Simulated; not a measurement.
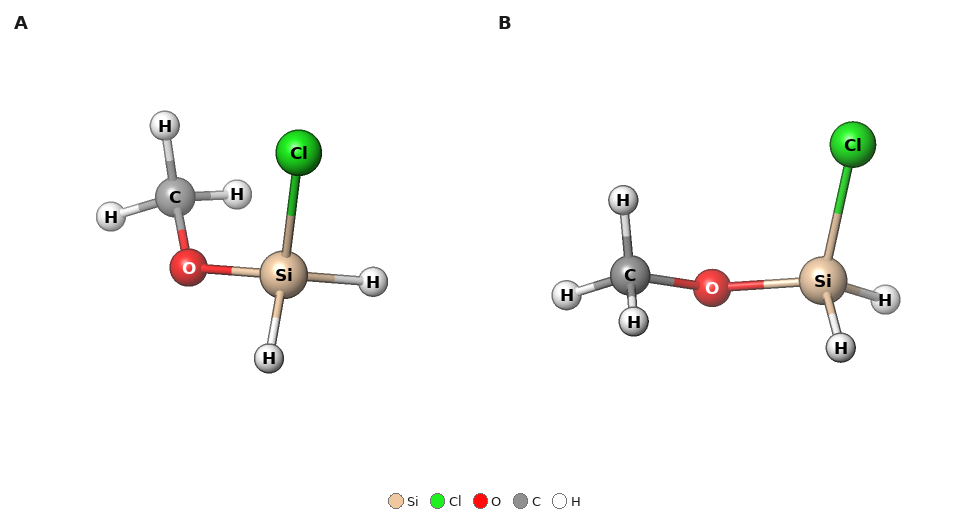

Atoms fade into the background with distance from the viewer. The computed structure is the end point of a PBE0-D4/def2-TZVP optimisation.

Question: Can A be turned into B by a rotation alone?

Answer: No. They are mirror images that no rotation superimposes: the geometry of CH5ClOSi is chiral (C1). Their energies are equal.

The PBE0-D4/def2-TZVP relaxation behind this (9 atoms in its input) took 11 s on 4 threads of AMD EPYC 7R43. The host was shared with other jobs. The program was a development build.
